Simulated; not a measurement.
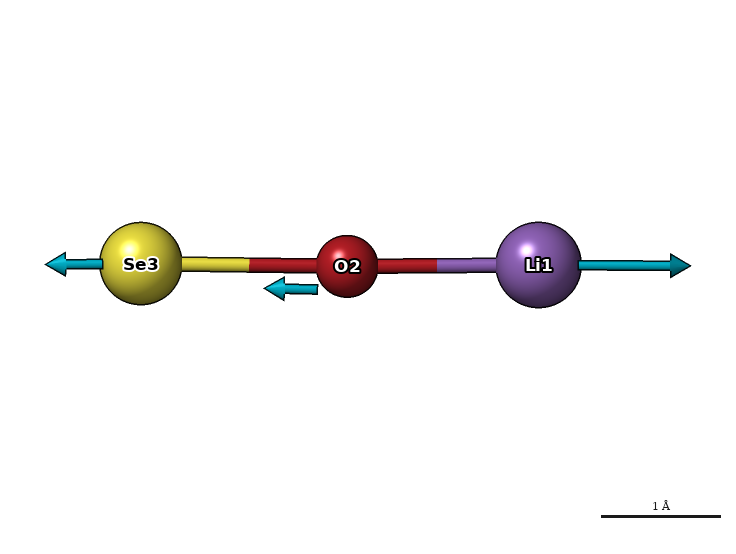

Arrows show the forces on the atoms, 4 Å of arrow for 1 eV/Å; forces under a tenth of the largest aren't drawn. Charge 0, doublet. Level of theory: UHF-CCSD(T) (core and filled d shells frozen)/def2-TZVPP.

Question: On which atom is the force largest, and how large is it?

Answer: On Li1: 0.24 eV/Å.

Question: Along which bond is the force strongest?

Answer: Li1–O2, now 1.610 Å: the forces push its atoms apart, so a first step downhill lengthens it.

List the force components in the frame of the picture (x right, y up, z towards the viewer), in eV/Å.

```csv
atom,Fx,Fy,Fz
Li1,0.24,0.00,0.00
O2,−0.12,0.00,0.00
Se3,−0.12,0.00,0.00
```

Run time: the run behind this (3 atoms in its input) took 27 s of wall time on 2 threads (processor not recorded). The program was a development build.
